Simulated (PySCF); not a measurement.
# HF/ccECP-cc-pVDZ (core potential) run of CdHOF (SMILES [OH][Cd][F])

What is the vertical ionisation energy of CdHOF at HF/ccECP-cc-pVDZ (core potential)? 

Program for the calculation: PySCF 2.14.0.

## (1) The molecule

CdHOF: 4 atoms, total charge 0, spin state singlet. As SMILES, `[OH][Cd][F]`. The coordinates come from a PBE0-D4/def2-TZVP relaxation.

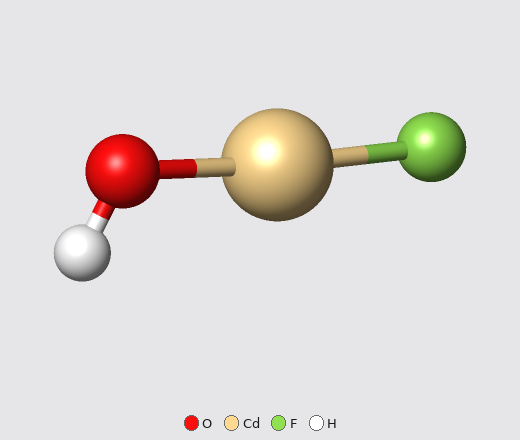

The structure, seen from a chosen angle (oxygen red, cadmium orange, fluorine green, hydrogen white).

## (2) The energy at HF/ccECP-cc-pVDZ (core potential)

Contents of run.py:

```python
from pyscf import gto, scf

mol = gto.Mole()
mol.atom = 'O -0.855700 0.706600 -0.796900; Cd 0.572200 -0.196100 0.181200; F 2.065500 -1.026500 1.074500; H -1.726600 0.455700 -0.479200'
mol.max_memory = 1860
mol.verbose = 4
mol.ecp = {'O': 'ccecp', 'Cd': 'ccecp', 'F': 'ccecp', 'H': 'ccecp'}
mol.basis = 'ccecp-cc-pvdz'
mol.build()

mf = scf.RHF(mol)
mf.conv_tol = 1e-10
mf.kernel()
if not mf.converged:
    mf = mf.newton().run(mf.mo_coeff, mf.mo_occ)

etot = mf.e_tot
print('E(%s) = %.9f' % ('HF', etot))
```

Launch:

```
OMP_NUM_THREADS=1 python run.py
```

Log:

```text
PySCF version 2.14.0

[INPUT] num. atoms = 4
[INPUT] num. electrons = 34
[INPUT] charge = 0
[INPUT] spin (= nelec alpha-beta = 2S) = 0
[INPUT] symmetry False subgroup None
[INPUT] Mole.unit = angstrom
[INPUT] Symbol           X                Y                Z      unit          X                Y                Z       unit  Magmom
[INPUT]  1 O     -0.855700000000   0.706600000000  -0.796900000000 AA   -1.617038644790   1.335280479618  -1.505922748666 Bohr   0.0
[INPUT]  2 Cd     0.572200000000  -0.196100000000   0.181200000000 AA    1.081301288476  -0.370575293027   0.342418373771 Bohr   0.0
[INPUT]  3 F      2.065500000000  -1.026500000000   1.074500000000 AA    3.903229310289  -1.939803866866   2.030510720845 Bohr   0.0
[INPUT]  4 H     -1.726600000000   0.455700000000  -0.479200000000 AA   -3.262801126674   0.861148194964  -0.905556758892 Bohr   0.0

nuclear repulsion = 85.1113166928472
number of shells = 25
number of NR pGTOs = 408
number of NR cGTOs = 69
basis = ccecp-cc-pvdz
ecp = {'O': 'ccecp', 'Cd': 'ccecp', 'F': 'ccecp', 'H': 'ccecp'}

******** <class 'pyscf.scf.hf.RHF'> ********
method = RHF
initial guess = minao
damping factor = 0
level_shift factor = 0
DIIS = <class 'pyscf.scf.diis.CDIIS'>
diis_start_cycle = 1
diis_space = 8
diis_damp = 0
SCF conv_tol = 1e-10
SCF conv_tol_grad = None
SCF max_cycles = 50
direct_scf = True
direct_scf_tol = 1e-13
Set gradient conv threshold to 1e-05
Initial guess from minao.
init E= -206.718247323271
  HOMO = -0.473744505948449  LUMO = -0.120885431189148  gap/eV = 9.60178
cycle= 1 E= -206.914806402565  delta_E= -0.197  |g|= 0.763  |ddm|= 2.85
  HOMO = -0.357142470211438  LUMO = 0.0313471487863595  gap/eV = 10.57134
cycle= 2 E= -206.979170129487  delta_E= -0.0644  |g|= 0.534  |ddm|= 1.41
  HOMO = -0.476266020309766  LUMO = 0.0279199545276416  gap/eV = 13.71960
cycle= 3 E= -207.029333225191  delta_E= -0.0502  |g|= 0.0389  |ddm|= 0.567
  HOMO = -0.465706448444083  LUMO = 0.0322498117401109  gap/eV = 13.55008
cycle= 4 E= -207.029775900288  delta_E= -0.000443  |g|= 0.013  |ddm|= 0.0552
  HOMO = -0.467564786946032  LUMO = 0.0329113520053133  gap/eV = 13.61865
cycle= 5 E= -207.029828904792  delta_E= -5.3e-05  |g|= 0.00532  |ddm|= 0.0208
  HOMO = -0.466592554806906  LUMO = 0.0328865544922747  gap/eV = 13.59152
cycle= 6 E= -207.029837149823  delta_E= -8.25e-06  |g|= 0.00119  |ddm|= 0.00725
  HOMO = -0.466651646569047  LUMO = 0.0328338120115905  gap/eV = 13.59169
cycle= 7 E= -207.029838246487  delta_E= -1.1e-06  |g|= 0.000547  |ddm|= 0.00328
  HOMO = -0.466500524509004  LUMO = 0.0328473232971112  gap/eV = 13.58795
cycle= 8 E= -207.029838379682  delta_E= -1.33e-07  |g|= 0.000162  |ddm|= 0.00102
  HOMO = -0.466471284964222  LUMO = 0.0328423729992098  gap/eV = 13.58702
cycle= 9 E= -207.02983840374  delta_E= -2.41e-08  |g|= 4.27e-05  |ddm|= 0.00058
  HOMO = -0.466459757767839  LUMO = 0.0328415134557885  gap/eV = 13.58668
cycle= 10 E= -207.029838404975  delta_E= -1.23e-09  |g|= 1.42e-05  |ddm|= 0.000111
  HOMO = -0.466455933772105  LUMO = 0.032841018534187  gap/eV = 13.58656
cycle= 11 E= -207.029838405117  delta_E= -1.42e-10  |g|= 4.01e-06  |ddm|= 3.96e-05
  HOMO = -0.466454800133407  LUMO = 0.0328407167483133  gap/eV = 13.58652
cycle= 12 E= -207.029838405131  delta_E= -1.43e-11  |g|= 1.24e-06  |ddm|= 1.24e-05
  HOMO = -0.466454933124862  LUMO = 0.0328406748906866  gap/eV = 13.58653
Extra cycle  E= -207.029838405132  delta_E= -1.08e-12  |g|= 8.01e-07  |ddm|= 2.64e-06
converged SCF energy = -207.029838405132
E(HF) = -207.029838405
```

It took 26 s on 1 thread of Arm Neoverse V1, shared host; peak memory 0.12 GiB.

## (3) The doublet cation at the same level

Contents of job.py:

```python
from pyscf import gto, scf

molecule = gto.Mole()
molecule.atom = '''
O     -1.617039     1.335280    -1.505923
Cd     1.081301    -0.370575     0.342418
F      3.903229    -1.939804     2.030511
H     -3.262801     0.861148    -0.905557
'''
molecule.charge = 1
molecule.max_memory = 1860
molecule.verbose = 3
molecule.unit = 'bohr'
molecule.ecp = 'ccecp'
molecule.spin = 1
molecule.basis = 'ccecp-cc-pvdz'
molecule.build()

hf = scf.UHF(molecule)
hf.conv_tol = 1e-10
hf.kernel()
if not hf.converged:
    hf = hf.newton().run(hf.mo_coeff, hf.mo_occ)

e_final = hf.e_tot
print('E = %.10f Eh' % e_final)
```

Launch:

```
OMP_NUM_THREADS=1 python job.py
```

Log:

```text
converged SCF energy = -206.6836431016  <S^2> = 0.7564868  2S+1 = 2.0064763
E = -206.6836431016 Eh
```

Wall time 26 s (1 thread of Arm Neoverse V1, shared host); peak memory 0.12 GiB.

## (4) Outcome

At HF/ccECP-cc-pVDZ (core potential):

| quantity | value |
| --- | --- |
| singlet CdHOF: total energy | -207.02984 Eh |
| singlet CdHOF: dipole moment | 2.24 D |
| singlet CdHOF: HOMO energy | -12.69 eV |
| singlet CdHOF: LUMO energy | 0.89 eV |
| singlet CdHOF: HOMO–LUMO gap | 13.59 eV |
| doublet cation: total energy | -206.68364 Eh |
| doublet cation: HOMO energy (highest over α and β) | -19.54 eV |
| doublet cation: LUMO energy (lowest over α and β) | -7.21 eV |
| doublet cation: ⟨S²⟩ | 0.756 |
| vertical ionisation energy (to the doublet cation) | 9.420 eV |

What this shows: Removing an electron at fixed nuclei costs 9.42 eV (217 kcal/mol). −ε(HOMO) before ionisation, 12.69 eV, is 3.27 eV above this ionisation energy.
